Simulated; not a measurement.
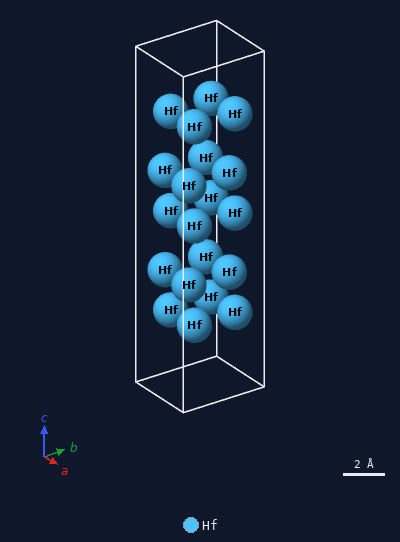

Fig. 1: The input geometry (spheres-only view of the 2 × 2 repeat of the cell, with the vacuum cut short, seen slightly off an axis).

# Single-point calculation of Hf

Hf (slab, 5 atoms in the cell), computed with DFT, PBE, paw_fr, spin-orbit coupling.

The run did not end well.

**Input**
```yaml
crystal:
  lattice:
    - [3.2047645027, 0.0, 0.0]
    - [-1.6023822513, 2.7754074724, 0.0]
    - [0.0, 0.0, 25.1351545635]
  atoms:
    - { symbol: Hf, position: [0.3333333333, 0.6666666667, 0.2983868661] }
    - { symbol: Hf, position: [0.6666666667, 0.3333333333, 0.3991934331] }
    - { symbol: Hf, position: [0.3333333333, 0.6666666667, 0.5] }
    - { symbol: Hf, position: [0.6666666667, 0.3333333333, 0.6008065669] }
    - { symbol: Hf, position: [0.3333333333, 0.6666666667, 0.7016131339] }
basis:
  ecutwfc: "800 eV"
kpoints:
  mp_grid: { grid: [12, 12, 1] }
hamiltonian:
  xc: pbe
  pseudopotentials: { kind: paw_fr }
scf:
  occupations: { method: gaussian, width: 0.1 }
output:
  forces: true
  eigenvalues: true
efield:
  axis: 3
  dipole_correction: true
  ramp_width: 0.04
magnetization:
  noncollinear: true
  spin_orbit: true
```

Run on 2 threads of Arm Neoverse V2, 24 GiB of memory available, shared host.

Run as:
```bash
dft run input.yaml --threads 2 --pin off --max-ram 5632MiB --backend cpu --events-out ev --progress --plain --runs-dir out
```

**What the program printed**
```
Engine: dft, aarch64-unknown-linux-gnu
Pseudopotentials: kind: paw_fr
Pseudopotential: Hf, paw_fr, valence charge 26, recommended cutoff 420 eV (normal), Hf.paw#standard-fr
Functional definition: PBE
  parameter kappa = 0.804
  parameter beta = 0.06672455060314922
  exchange = pbe_x(kappa = kappa, mu = beta*pi^2/3)
  correlation = pbe_c(beta = beta)
non-collinear run that drives no moment, with spin-orbit: no starting moment large enough to seed its density (crystal.atoms[].spin), no starting occupations that ask for one, no magnetisation constraint and no magnetic field, so the semilocal B_xc is pinned to zero
Crystal: 5 atoms, lattice volume = 223.565 Å³
Basis set: ecut = 800 eV, 11569 PW (Γ), exchange–correlation on 60×60×480 points (8 copies of the dense FFT grid, shifted against one another)
Bands: 156, of which v1, the nominal top of the filled ones, is band 130 counted from 1 (129 counted from 0)
Symmetry: 6 space group operations + 6 with time reversal
k-points: 19 of 144 (time reversal used)
Projection manifold: j_resolved (fully-relativistic pseudo-atomic orbitals)
Non-local potential: Hf, projectors of the file, l = 0: 3, l = 1: 4, l = 2: 4, l = 3: 6
PAW form: soft (Blöchl's): semilocal exchange-correlation on the pseudo side does not see the compensation charge
PAW one-centre angular grid: Hf, 590 points (default); XC on 64 Gauss nodes
Initial density: superposition of atomic densities (neutral atoms: chi_scale 0, normalization atom)
Initial wavefunctions: pseudopotential atomic-orbital guess
Functional: x = pbe(κ = 0.804, μ = 0.2195149727645171), c = pbe(β = 0.06672455060314922)
SCF iter   1: F=—  HF=-78700.462595 eV  |F-HF|=—  |Δ(HF+E_count)|=         —  Δρ=3.52e-2  dr2=5.75e1  dr2_m=0.00e0 (ungated)  ethr=3.10e-3  |M|=0.00e0 ∫|m|=0.00e0 μB  |m|>n=0.0e0 m-floor=0.0e0 τ_xc=0.0e0  β_m=1.00  p=0.000 e·Å  D=1.67e-13 V/Å  ΔV_dip=-0.00 eV  dr2_dipole=1.10e-5  V_vac-E_F(+/−)=6.62/6.62 eV  ⟨swp⟩=6.9  Hψ=12881  notcnv=0  defer=23
efield: sawtooth ramp at fractional position 0.9800 (placed from the atoms, in the widest stretch of the axis that holds none; the zero of the levels goes with the place), width 0.0400; the density the first Hamiltonian is built on has a dipole p = 0.000 e·Å; the dipole correction subtracts the counter field D = 1.67e-13 V/Å, which shifts the + side's vacuum level by -0.00 eV against the − side's; the planar-averaged density in the ramp window peaks in size at 9.9e-9 e/Å³
preconditioner: auto → LDOS  [metal: Δε(μ)=0.058 eV  Ē_g=16.605 eV  σ=0.100 eV  W_gap=0.31  n_scr=72 (ndim 8)  ℏωp=27.2 eV  f_vac=0.450  D(μ)=6.57/eV (n_scr^D=36)  β→1.0]
spin=Noncollinear: LDOS preconditioning applied to the charge; magnetization (m_x, m_y, m_z) channels mix plain (no charge-response kernel on spin).
SCF iter   2: F=—  HF=-78698.685226 eV  |F-HF|=—  |Δ(HF+E_count)|=    1.78e0  Δρ=2.27e-2  dr2=1.90e1  dr2_m=0.00e0 (ungated)  ethr=3.10e-3  |M|=0.00e0 ∫|m|=0.00e0 μB  |m|>n=0.0e0 m-floor=0.0e0 τ_xc=0.0e0  β_m=0.82  p=-0.000 e·Å  D=-1.85e-4 V/Å  ΔV_dip=0.00 eV  dr2_dipole=2.61e-6  V_vac-E_F(+/−)=3.45/3.45 eV  ⟨swp⟩=3.1  Hψ=6080  notcnv=0  defer=296
```

**What the run reported**

- outcome: stopped at the time limit
- wall time: 1.8 min (CPU time 3.5 min)
- peak memory: 4.2 GiB

**Diagnosis**

Settings chosen away from the usual ones: basis.ecutwfc set to 800 eV (from 420); hamiltonian.pseudopotentials set to {"kind": "paw_fr"}; magnetization set to {"noncollinear": true, "spin_orbit": true}. The run was cut off by its time limit, so the output is incomplete.
